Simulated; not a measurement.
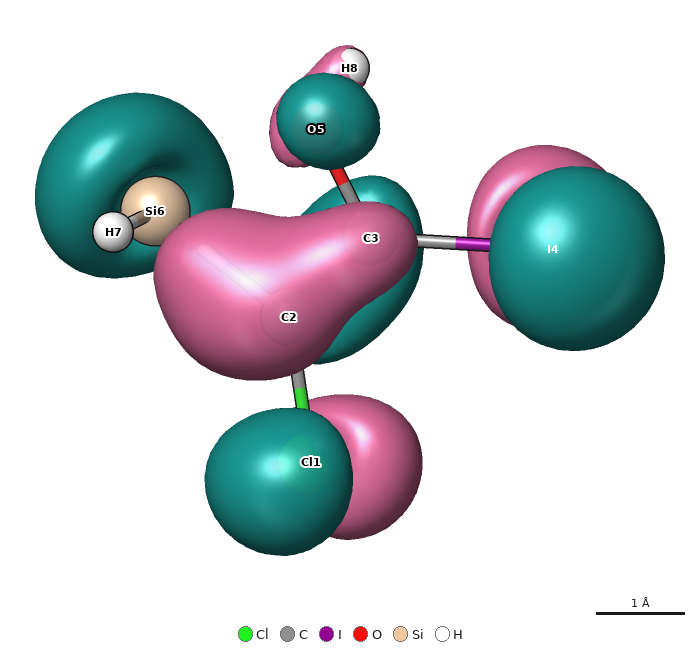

Figure 1: C₂H₂ClIOSi. The HOMO−1 at ±0.1 Å⁻³ᐟ² (teal and pink are the two phases), seen at a tilt.

Core potentials replace the inner electrons of I.

These are results of RKS revPBE-D4/def2-SVP, not measurements.

```xyz
8

Cl   -2.1768   -1.1170   -0.2298
C    -0.6404   -0.3857   -0.0309
C    -0.0142    0.4185   -0.9153
I    -0.5921    1.2220   -2.7774
O     1.2907    0.7240   -0.4345
Si    0.6695   -0.3008    1.4223
H     1.4294   -1.5717    0.9802
H     1.3953    1.6985   -0.3459
```

### Describe this orbital and give its energy.

Its weight (Hirshfeld) is mainly on I4 (about 25 %), Cl1 (about 20 %), Si6 (about 20 %), C2 (about 20 %) and C3 (about 10 %). Its energy is −6.01 eV.

Cost: the revPBE-D4/def2-SVP relaxation behind this (8 atoms in its input) took 56 s on 2 threads of Arm Neoverse N1, with a peak memory of 0.18 GiB. The host was shared, and the program was a development build.
